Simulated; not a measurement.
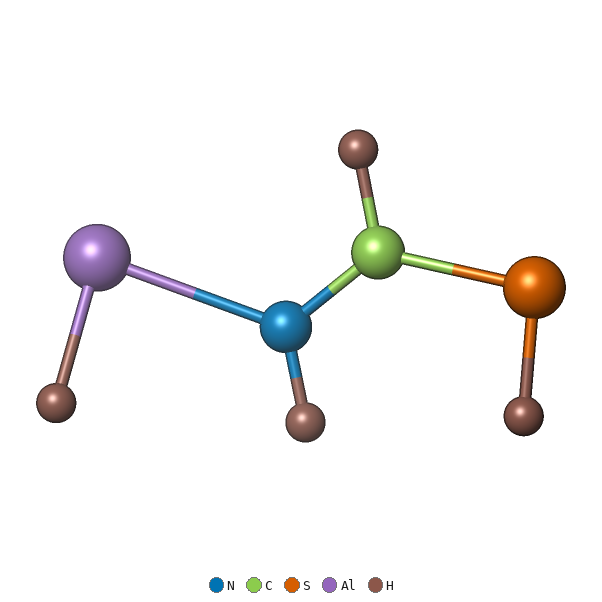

A ball-and-stick model of a molecule.

The geometry was computed by an optimisation with PBE0-D4/def2-TZVP. No frequency run is at hand to confirm it as a minimum.

What does the picture show?

The molecule is CH4AlNS. This geometry has C1 symmetry. Coordination: 1 N trigonal planar; 1 C trigonal planar; 1 S bent; 1 Al bent.

Time and hardware: the PBE0-D4/def2-TZVP run behind this (8 atoms in its input) needed 57 s (wall time) on 2 threads of Arm Neoverse V2. The host was shared with other jobs. The program was a development build.
